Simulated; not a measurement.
## C2H6Cl2Ga: molecular dynamics (part 2 of 3)

C2H6Cl2Ga, multiplicity 2; UKS PBE/def2-SVP. It belongs to a series of runs on one base structure; here: dynamics from the highest image of the converged band.

Geometry of the input (Å):
```
Ga 0.1044  0.1384  0.0438
H  0.3215  0.8522  1.6587
Cl 1.9101  -0.8581  -0.6779
C  -1.6405  -0.0242  -0.9087
H  -1.9849  -1.0482  -0.6466
H  -2.3411  0.6888  -0.4289
C  -1.5381  0.1783  -2.4216
H  -2.5226  0.0145  -2.9098
H  -1.2138  1.2062  -2.6837
H  -0.8183  -0.5243  -2.8882
Cl -0.1974  -0.3453  2.5931
```

What the program printed, continued:
```
md step   107: t =    53.50 fs  T =   122.3 K  F+E_penalty+E_count = -79558.47426795 eV  E_kin = 0.142277 eV  conserved = -79558.33199135 eV  (27 SCF iters)
md step   108: t =    54.00 fs  T =   125.6 K  F+E_penalty+E_count = -79558.47820592 eV  E_kin = 0.146144 eV  conserved = -79558.33206193 eV  (27 SCF iters)
md step   109: t =    54.50 fs  T =   130.1 K  F+E_penalty+E_count = -79558.48352109 eV  E_kin = 0.151385 eV  conserved = -79558.33213659 eV  (26 SCF iters)
md step   110: t =    55.00 fs  T =   134.8 K  F+E_penalty+E_count = -79558.48901918 eV  E_kin = 0.156824 eV  conserved = -79558.33219545 eV  (34 SCF iters)
md step   111: t =    55.50 fs  T =   138.8 K  F+E_penalty+E_count = -79558.49374145 eV  E_kin = 0.161513 eV  conserved = -79558.33222797 eV  (34 SCF iters)
md step   112: t =    56.00 fs  T =   141.8 K  F+E_penalty+E_count = -79558.49713810 eV  E_kin = 0.164906 eV  conserved = -79558.33223253 eV  (34 SCF iters)
md step   113: t =    56.50 fs  T =   143.5 K  F+E_penalty+E_count = -79558.49909932 eV  E_kin = 0.166885 eV  conserved = -79558.33221427 eV  (34 SCF iters)
md step   114: t =    57.00 fs  T =   144.1 K  F+E_penalty+E_count = -79558.49987476 eV  E_kin = 0.167692 eV  conserved = -79558.33218298 eV  (34 SCF iters)
md step   115: t =    57.50 fs  T =   144.2 K  F+E_penalty+E_count = -79558.49992415 eV  E_kin = 0.167775 eV  conserved = -79558.33214942 eV  (34 SCF iters)
md step   116: t =    58.00 fs  T =   144.1 K  F+E_penalty+E_count = -79558.49974671 eV  E_kin = 0.167623 eV  conserved = -79558.33212345 eV  (34 SCF iters)
md step   117: t =    58.50 fs  T =   144.1 K  F+E_penalty+E_count = -79558.49972736 eV  E_kin = 0.167616 eV  conserved = -79558.33211180 eV  (34 SCF iters)
md step   118: t =    59.00 fs  T =   144.3 K  F+E_penalty+E_count = -79558.50003475 eV  E_kin = 0.167919 eV  conserved = -79558.33211604 eV  (34 SCF iters)
md step   119: t =    59.50 fs  T =   144.8 K  F+E_penalty+E_count = -79558.50059918 eV  E_kin = 0.168467 eV  conserved = -79558.33213172 eV  (34 SCF iters)
md step   120: t =    60.00 fs  T =   145.3 K  F+E_penalty+E_count = -79558.50118454 eV  E_kin = 0.169035 eV  conserved = -79558.33214909 eV  (34 SCF iters)
md step   121: t =    60.50 fs  T =   145.6 K  F+E_penalty+E_count = -79558.50154338 eV  E_kin = 0.169388 eV  conserved = -79558.33215560 eV  (27 SCF iters)
md step   122: t =    61.00 fs  T =   145.7 K  F+E_penalty+E_count = -79558.50160997 eV  E_kin = 0.169469 eV  conserved = -79558.33214099 eV  (27 SCF iters)
md step   123: t =    61.50 fs  T =   145.7 K  F+E_penalty+E_count = -79558.50164866 eV  E_kin = 0.169545 eV  conserved = -79558.33210414 eV  (35 SCF iters)
md step   124: t =    62.00 fs  T =   146.3 K  F+E_penalty+E_count = -79558.50225955 eV  E_kin = 0.170202 eV  conserved = -79558.33205731 eV  (34 SCF iters)
md step   125: t =    62.50 fs  T =   148.0 K  F+E_penalty+E_count = -79558.50418185 eV  E_kin = 0.172158 eV  conserved = -79558.33202404 eV  (34 SCF iters)
md step   126: t =    63.00 fs  T =   151.2 K  F+E_penalty+E_count = -79558.50793174 eV  E_kin = 0.175902 eV  conserved = -79558.33202962 eV  (35 SCF iters)
md step   127: t =    63.50 fs  T =   155.9 K  F+E_penalty+E_count = -79558.51342502 eV  E_kin = 0.181338 eV  conserved = -79558.33208658 eV  (33 SCF iters)
md step   128: t =    64.00 fs  T =   161.3 K  F+E_penalty+E_count = -79558.51979358 eV  E_kin = 0.187607 eV  conserved = -79558.33218609 eV  (33 SCF iters)
md step   129: t =    64.50 fs  T =   166.1 K  F+E_penalty+E_count = -79558.52553371 eV  E_kin = 0.193236 eV  conserved = -79558.33229777 eV  (33 SCF iters)
md step   130: t =    65.00 fs  T =   169.0 K  F+E_penalty+E_count = -79558.52897227 eV  E_kin = 0.196590 eV  conserved = -79558.33238229 eV  (34 SCF iters)
md step   131: t =    65.50 fs  T =   168.9 K  F+E_penalty+E_count = -79558.52887054 eV  E_kin = 0.196464 eV  conserved = -79558.33240636 eV  (33 SCF iters)
md step   132: t =    66.00 fs  T =   165.5 K  F+E_penalty+E_count = -79558.52493035 eV  E_kin = 0.192575 eV  conserved = -79558.33235576 eV  (33 SCF iters)
md step   133: t =    66.50 fs  T =   159.7 K  F+E_penalty+E_count = -79558.51800869 eV  E_kin = 0.185768 eV  conserved = -79558.33224030 eV  (33 SCF iters)
md step   134: t =    67.00 fs  T =   152.9 K  F+E_penalty+E_count = -79558.50995851 eV  E_kin = 0.177867 eV  conserved = -79558.33209165 eV  (33 SCF iters)
md step   135: t =    67.50 fs  T =   147.1 K  F+E_penalty+E_count = -79558.50313133 eV  E_kin = 0.171177 eV  conserved = -79558.33195427 eV  (34 SCF iters)
md step   136: t =    68.00 fs  T =   144.3 K  F+E_penalty+E_count = -79558.49968651 eV  E_kin = 0.167815 eV  conserved = -79558.33187106 eV  (27 SCF iters)
md step   137: t =    68.50 fs  T =   145.3 K  F+E_penalty+E_count = -79558.50093005 eV  E_kin = 0.169062 eV  conserved = -79558.33186776 eV  (26 SCF iters)
md step   138: t =    69.00 fs  T =   150.4 K  F+E_penalty+E_count = -79558.50691594 eV  E_kin = 0.174972 eV  conserved = -79558.33194408 eV  (26 SCF iters)
md step   139: t =    69.50 fs  T =   158.5 K  F+E_penalty+E_count = -79558.51644828 eV  E_kin = 0.184373 eV  conserved = -79558.33207478 eV  (27 SCF iters)
md step   140: t =    70.00 fs  T =   167.8 K  F+E_penalty+E_count = -79558.52746457 eV  E_kin = 0.195243 eV  conserved = -79558.33222158 eV  (34 SCF iters)
md step   141: t =    70.50 fs  T =   176.5 K  F+E_penalty+E_count = -79558.53763284 eV  E_kin = 0.205287 eV  conserved = -79558.33234612 eV  (34 SCF iters)
md step   142: t =    71.00 fs  T =   182.7 K  F+E_penalty+E_count = -79558.54495505 eV  E_kin = 0.212535 eV  conserved = -79558.33241996 eV  (34 SCF iters)
md step   143: t =    71.50 fs  T =   185.5 K  F+E_penalty+E_count = -79558.54821890 eV  E_kin = 0.215789 eV  conserved = -79558.33242986 eV  (34 SCF iters)
md step   144: t =    72.00 fs  T =   184.7 K  F+E_penalty+E_count = -79558.54722195 eV  E_kin = 0.214845 eV  conserved = -79558.33237678 eV  (34 SCF iters)
md step   145: t =    72.50 fs  T =   180.9 K  F+E_penalty+E_count = -79558.54276036 eV  E_kin = 0.210484 eV  conserved = -79558.33227597 eV  (34 SCF iters)
md step   146: t =    73.00 fs  T =   175.6 K  F+E_penalty+E_count = -79558.53639226 eV  E_kin = 0.204239 eV  conserved = -79558.33215368 eV  (34 SCF iters)
md step   147: t =    73.50 fs  T =   170.2 K  F+E_penalty+E_count = -79558.53002028 eV  E_kin = 0.197978 eV  conserved = -79558.33204222 eV  (34 SCF iters)
md step   148: t =    74.00 fs  T =   166.3 K  F+E_penalty+E_count = -79558.52538394 eV  E_kin = 0.193413 eV  conserved = -79558.33197047 eV  (27 SCF iters)
md step   149: t =    74.50 fs  T =   164.7 K  F+E_penalty+E_count = -79558.52361112 eV  E_kin = 0.191658 eV  conserved = -79558.33195318 eV  (27 SCF iters)
md step   150: t =    75.00 fs  T =   165.9 K  F+E_penalty+E_count = -79558.52498342 eV  E_kin = 0.192997 eV  conserved = -79558.33198680 eV  (27 SCF iters)
md step   151: t =    75.50 fs  T =   169.3 K  F+E_penalty+E_count = -79558.52898346 eV  E_kin = 0.196930 eV  conserved = -79558.33205356 eV  (28 SCF iters)
md step   152: t =    76.00 fs  T =   174.0 K  F+E_penalty+E_count = -79558.53456360 eV  E_kin = 0.202432 eV  conserved = -79558.33213174 eV  (34 SCF iters)
md step   153: t =    76.50 fs  T =   179.0 K  F+E_penalty+E_count = -79558.54048383 eV  E_kin = 0.208279 eV  conserved = -79558.33220504 eV  (33 SCF iters)
md step   154: t =    77.00 fs  T =   183.4 K  F+E_penalty+E_count = -79558.54557705 eV  E_kin = 0.213312 eV  conserved = -79558.33226554 eV  (33 SCF iters)
md step   155: t =    77.50 fs  T =   186.2 K  F+E_penalty+E_count = -79558.54889208 eV  E_kin = 0.216582 eV  conserved = -79558.33231020 eV  (33 SCF iters)
md step   156: t =    78.00 fs  T =   186.9 K  F+E_penalty+E_count = -79558.54976219 eV  E_kin = 0.217428 eV  conserved = -79558.33233423 eV  (33 SCF iters)
md step   157: t =    78.50 fs  T =   185.3 K  F+E_penalty+E_count = -79558.54788511 eV  E_kin = 0.215557 eV  conserved = -79558.33232856 eV  (33 SCF iters)
md step   158: t =    79.00 fs  T =   181.5 K  F+E_penalty+E_count = -79558.54345368 eV  E_kin = 0.211170 eV  conserved = -79558.33228347 eV  (33 SCF iters)
md step   159: t =    79.50 fs  T =   176.3 K  F+E_penalty+E_count = -79558.53728488 eV  E_kin = 0.205088 eV  conserved = -79558.33219694 eV  (33 SCF iters)
md step   160: t =    80.00 fs  T =   170.8 K  F+E_penalty+E_count = -79558.53082016 eV  E_kin = 0.198736 eV  conserved = -79558.33208429 eV  (33 SCF iters)
md step   161: t =    80.50 fs  T =   166.7 K  F+E_penalty+E_count = -79558.52586872 eV  E_kin = 0.193889 eV  conserved = -79558.33197923 eV  (33 SCF iters)
md step   162: t =    81.00 fs  T =   165.2 K  F+E_penalty+E_count = -79558.52408285 eV  E_kin = 0.192160 eV  conserved = -79558.33192290 eV  (27 SCF iters)
md step   163: t =    81.50 fs  T =   167.1 K  F+E_penalty+E_count = -79558.52633592 eV  E_kin = 0.194392 eV  conserved = -79558.33194376 eV  (27 SCF iters)
md step   164: t =    82.00 fs  T =   172.1 K  F+E_penalty+E_count = -79558.53230473 eV  E_kin = 0.200265 eV  conserved = -79558.33203936 eV  (27 SCF iters)
md step   165: t =    82.50 fs  T =   179.1 K  F+E_penalty+E_count = -79558.54051530 eV  E_kin = 0.208341 eV  conserved = -79558.33217449 eV  (34 SCF iters)
md step   166: t =    83.00 fs  T =   186.2 K  F+E_penalty+E_count = -79558.54887591 eV  E_kin = 0.216578 eV  conserved = -79558.33229813 eV  (34 SCF iters)
md step   167: t =    83.50 fs  T =   191.8 K  F+E_penalty+E_count = -79558.55544778 eV  E_kin = 0.223079 eV  conserved = -79558.33236911 eV  (34 SCF iters)
md step   168: t =    84.00 fs  T =   194.9 K  F+E_penalty+E_count = -79558.55907736 eV  E_kin = 0.226704 eV  conserved = -79558.33237327 eV  (34 SCF iters)
md step   169: t =    84.50 fs  T =   195.4 K  F+E_penalty+E_count = -79558.55962162 eV  E_kin = 0.227296 eV  conserved = -79558.33232564 eV  (34 SCF iters)
md step   170: t =    85.00 fs  T =   193.8 K  F+E_penalty+E_count = -79558.55773768 eV  E_kin = 0.225481 eV  conserved = -79558.33225664 eV  (34 SCF iters)
md step   171: t =    85.50 fs  T =   191.0 K  F+E_penalty+E_count = -79558.55443496 eV  E_kin = 0.222242 eV  conserved = -79558.33219341 eV  (34 SCF iters)
md step   172: t =    86.00 fs  T =   187.8 K  F+E_penalty+E_count = -79558.55066455 eV  E_kin = 0.218516 eV  conserved = -79558.33214831 eV  (34 SCF iters)
md step   173: t =    86.50 fs  T =   184.8 K  F+E_penalty+E_count = -79558.54712543 eV  E_kin = 0.215007 eV  conserved = -79558.33211827 eV  (34 SCF iters)
md step   174: t =    87.00 fs  T =   182.4 K  F+E_penalty+E_count = -79558.54429531 eV  E_kin = 0.212201 eV  conserved = -79558.33209390 eV  (35 SCF iters)
md step   175: t =    87.50 fs  T =   180.9 K  F+E_penalty+E_count = -79558.54255438 eV  E_kin = 0.210484 eV  conserved = -79558.33207084 eV  (27 SCF iters)
md step   176: t =    88.00 fs  T =   180.7 K  F+E_penalty+E_count = -79558.54224698 eV  E_kin = 0.210193 eV  conserved = -79558.33205380 eV  (27 SCF iters)
md step   177: t =    88.50 fs  T =   181.9 K  F+E_penalty+E_count = -79558.54361246 eV  E_kin = 0.211559 eV  conserved = -79558.33205387 eV  (33 SCF iters)
md step   178: t =    89.00 fs  T =   184.4 K  F+E_penalty+E_count = -79558.54662222 eV  E_kin = 0.214541 eV  conserved = -79558.33208164 eV  (33 SCF iters)
md step   179: t =    89.50 fs  T =   188.0 K  F+E_penalty+E_count = -79558.55082755 eV  E_kin = 0.218687 eV  conserved = -79558.33214007 eV  (33 SCF iters)
md step   180: t =    90.00 fs  T =   191.8 K  F+E_penalty+E_count = -79558.55532392 eV  E_kin = 0.223103 eV  conserved = -79558.33222083 eV  (34 SCF iters)
md step   181: t =    90.50 fs  T =   194.8 K  F+E_penalty+E_count = -79558.55888981 eV  E_kin = 0.226586 eV  conserved = -79558.33230417 eV  (33 SCF iters)
md step   182: t =    91.00 fs  T =   195.9 K  F+E_penalty+E_count = -79558.56029506 eV  E_kin = 0.227932 eV  conserved = -79558.33236318 eV  (33 SCF iters)
md step   183: t =    91.50 fs  T =   194.6 K  F+E_penalty+E_count = -79558.55871045 eV  E_kin = 0.226338 eV  conserved = -79558.33237286 eV  (33 SCF iters)
md step   184: t =    92.00 fs  T =   190.6 K  F+E_penalty+E_count = -79558.55408894 eV  E_kin = 0.221770 eV  conserved = -79558.33231925 eV  (33 SCF iters)
md step   185: t =    92.50 fs  T =   184.9 K  F+E_penalty+E_count = -79558.54736051 eV  E_kin = 0.215150 eV  conserved = -79558.33221012 eV  (33 SCF iters)
md step   186: t =    93.00 fs  T =   179.0 K  F+E_penalty+E_count = -79558.54029313 eV  E_kin = 0.208215 eV  conserved = -79558.33207768 eV  (33 SCF iters)
md step   187: t =    93.50 fs  T =   174.5 K  F+E_penalty+E_count = -79558.53498686 eV  E_kin = 0.203018 eV  conserved = -79558.33196902 eV  (34 SCF iters)
md step   188: t =    94.00 fs  T =   173.0 K  F+E_penalty+E_count = -79558.53315222 eV  E_kin = 0.201227 eV  conserved = -79558.33192560 eV  (27 SCF iters)
md step   189: t =    94.50 fs  T =   174.9 K  F+E_penalty+E_count = -79558.53547874 eV  E_kin = 0.203515 eV  conserved = -79558.33196349 eV  (27 SCF iters)
md step   190: t =    95.00 fs  T =   179.9 K  F+E_penalty+E_count = -79558.54138681 eV  E_kin = 0.209320 eV  conserved = -79558.33206710 eV  (34 SCF iters)
md step   191: t =    95.50 fs  T =   186.6 K  F+E_penalty+E_count = -79558.54925577 eV  E_kin = 0.217056 eV  conserved = -79558.33220002 eV  (34 SCF iters)
md step   192: t =    96.00 fs  T =   193.1 K  F+E_penalty+E_count = -79558.55697702 eV  E_kin = 0.224655 eV  conserved = -79558.33232243 eV  (34 SCF iters)
md step   193: t =    96.50 fs  T =   197.9 K  F+E_penalty+E_count = -79558.56257350 eV  E_kin = 0.230169 eV  conserved = -79558.33240425 eV  (34 SCF iters)
md step   194: t =    97.00 fs  T =   199.6 K  F+E_penalty+E_count = -79558.56468609 eV  E_kin = 0.232257 eV  conserved = -79558.33242913 eV  (34 SCF iters)
md step   195: t =    97.50 fs  T =   198.1 K  F+E_penalty+E_count = -79558.56284856 eV  E_kin = 0.230454 eV  conserved = -79558.33239427 eV  (33 SCF iters)
md step   196: t =    98.00 fs  T =   193.6 K  F+E_penalty+E_count = -79558.55754340 eV  E_kin = 0.225234 eV  conserved = -79558.33230972 eV  (34 SCF iters)
md step   197: t =    98.50 fs  T =   187.3 K  F+E_penalty+E_count = -79558.55005059 eV  E_kin = 0.217854 eV  conserved = -79558.33219643 eV  (34 SCF iters)
md step   198: t =    99.00 fs  T =   180.6 K  F+E_penalty+E_count = -79558.54212222 eV  E_kin = 0.210041 eV  conserved = -79558.33208113 eV  (34 SCF iters)
md step   199: t =    99.50 fs  T =   175.0 K  F+E_penalty+E_count = -79558.53555814 eV  E_kin = 0.203568 eV  conserved = -79558.33199011 eV  (27 SCF iters)
these checks for a lower state are left out or cut short: starts, cluster_reference, orbital_swaps, neighbouring_geometries, increment
1409 factors; their error is unknown
mean field evaluation 1536: about -79558.5318 eV, gradient 6.4e-4 eV
mean field -79558.53178810 eV, -2923.7221165031 hartree, gradient 1.3e-5 eV, S^2 0.752405; 0 other end points of the search recorded, 0 dependent functions left out
the calculation of the forces begins
reference -79558.53182920 eV, -2923.7221180132 hartree; 42, 41 occupied and 84, 85 virtual orbitals, 1409 factors
1409 factors; their error is unknown
mean field -79558.53178810 eV, -2923.7221165031 hartree, gradient 1.4e-5 eV, S^2 0.752405; 1 other end points of the search recorded, 0 dependent functions left out
the calculation of the forces begins
reference -79558.53182920 eV, -2923.7221180132 hartree; 42, 41 occupied and 84, 85 virtual orbitals, 1409 factors
md step   200: t =   100.00 fs  T =   171.8 K  F+E_penalty+E_count = -79558.53178810 eV  E_kin = 0.199845 eV  conserved = -79558.33194270 eV  (34 SCF iters)
```

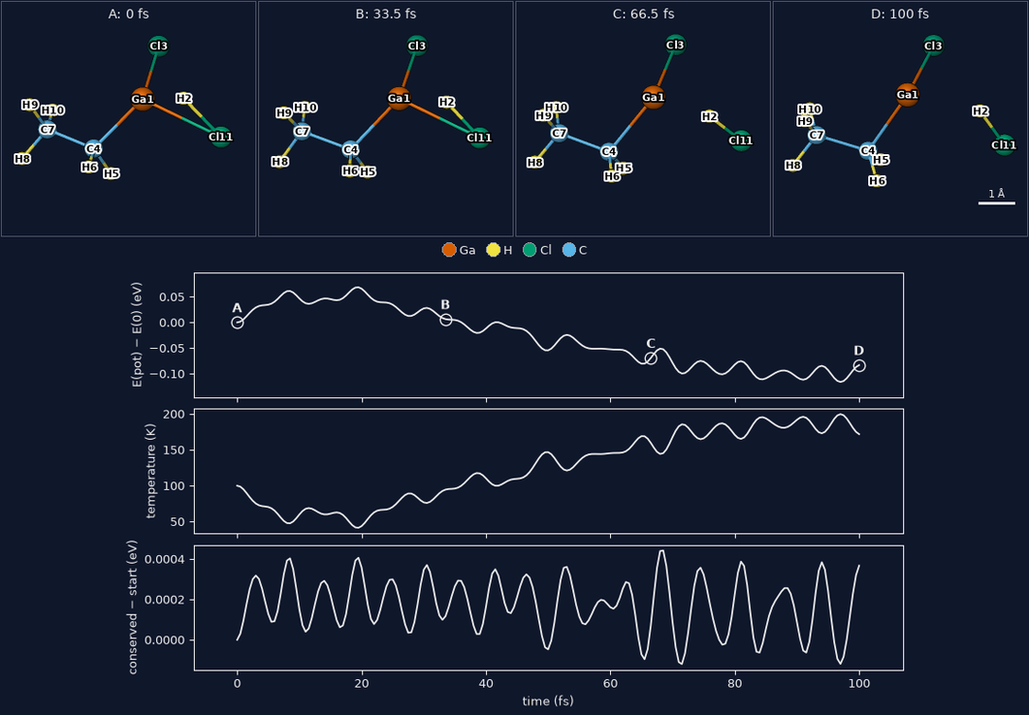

Frames of the molecular dynamics (ball-and-stick, seen at a tilt) above the curves, on which the letters mark them. The trajectory kept here has 201 frames over 100 fs. The temperature starts at 100 K, ranges from 41 to 200 K and averages 167 K over the second half. The potential energy ends 0.083 eV below its first value. The conserved quantity stays within 0.00056 eV. After an unweighted best fit of the last frame on the first, the root-mean-square displacement is 0.42 Å.

```
Total energy: -79558.53182920 eV, -2923.7221180132 hartree
Atom 0 at     0.163158     0.237929    -0.181491 Å, force     0.004935    -0.056833     0.234225 eV/Å
Atom 1 at     0.239173     0.752367     2.468670 Å, force    -0.456047    -0.984362     0.418982 eV/Å
Atom 2 at     1.960345    -0.960755    -0.650140 Å, force     0.049337    -0.036984    -0.044106 eV/Å
Atom 3 at    -1.605519    -0.360857    -1.013280 Å, force    -0.256515     0.735896     0.387864 eV/Å
Atom 4 at    -1.550941    -1.447631    -1.132145 Å, force     0.071845    -0.471793    -0.024722 eV/Å
Atom 5 at    -2.406983    -0.119255    -0.261331 Å, force     0.337044    -0.034057    -0.410605 eV/Å
Atom 6 at    -1.741699     0.373481    -2.348715 Å, force    -0.347743    -0.245050     0.060604 eV/Å
Atom 7 at    -2.750294     0.213413    -2.780953 Å, force    -0.085810    -0.114729    -0.109777 eV/Å
Atom 8 at    -1.639174     1.472441    -2.274891 Å, force     0.167646     0.103677     0.085026 eV/Å
Atom 9 at    -1.007158    -0.012826    -3.080201 Å, force     0.063614     0.114738    -0.106712 eV/Å
Atom 10 at    -0.290128    -0.381041     2.995360 Å, force     0.451695     0.989497    -0.490778 eV/Å
Dipole moment:    -0.467885     0.305028    -0.041788 e Å
```

Trajectory as extended XYZ (Å, eV, eV/Å), 19 of the 201 frames kept, from step=0 to step=200:
```
11
Properties=species:S:1:pos:R:3:forces:R:3 step=0 time_fs=0.0 energy=-79558.44864 temperature=100.0
Ga    0.1044    0.1384    0.0438    0.0107  -0.0001  -0.0022
H     0.3215    0.8522    1.6587   -0.0048  -0.0065   0.0018
Cl    1.9101   -0.8581   -0.6779   -0.0035   0.0022   0.0006
C    -1.6405   -0.0242   -0.9087   -0.0062   0.0081  -0.0221
H    -1.9849   -1.0482   -0.6466    0.0001  -0.0047   0.0032
H    -2.3411    0.6888   -0.4289    0.0010   0.0013   0.0013
C    -1.5381    0.1783   -2.4216    0.0102   0.0022   0.0161
H    -2.5226    0.0145   -2.9098   -0.0038  -0.0025   0.0006
H    -1.2138    1.2062   -2.6837   -0.0023  -0.0027  -0.0005
H    -0.8183   -0.5243   -2.8882   -0.0024  -0.0002  -0.0006
Cl   -0.1974   -0.3453    2.5931    0.0012   0.0031   0.0018
11
Properties=species:S:1:pos:R:3:forces:R:3 step=11 time_fs=5.5 energy=-79558.41199 temperature=68.6
Ga    0.1049    0.1333    0.0405    0.1260   0.3394  -0.3644
H     0.3603    0.7276    1.7221    0.0862   0.2978   0.0101
Cl    1.9111   -0.8559   -0.6724    0.1281  -0.1627  -0.0780
C    -1.6293   -0.0277   -0.9104   -0.2247  -0.0400   0.0118
H    -1.9497   -1.0534   -0.6145   -0.0142  -0.0255  -0.2388
H    -2.3498    0.6553   -0.4072    0.1200   0.0264  -0.1153
C    -1.5494    0.1928   -2.4369   -0.2901  -0.0648   0.7118
H    -2.5549    0.0121   -2.8756    0.1138  -0.0574  -0.1372
H    -1.2869    1.2480   -2.6599    0.1340  -0.1292  -0.1214
H    -0.8170   -0.5001   -2.8970   -0.0315   0.1397  -0.1445
Cl   -0.1981   -0.3384    2.5950   -0.1477  -0.3235   0.4658
```

The PBE/def2-SVP dynamics run behind this (11 atoms in its input) needed 6.9 min on 4 threads of Arm Neoverse V2, with a peak memory of 0.23 GiB. Launch command: `dft run input.yaml --threads 4 --pin off --max-ram 5120MiB --backend cpu --events-out ev --progress --plain --runs-dir out`. The host was shared, and the program was a development build.
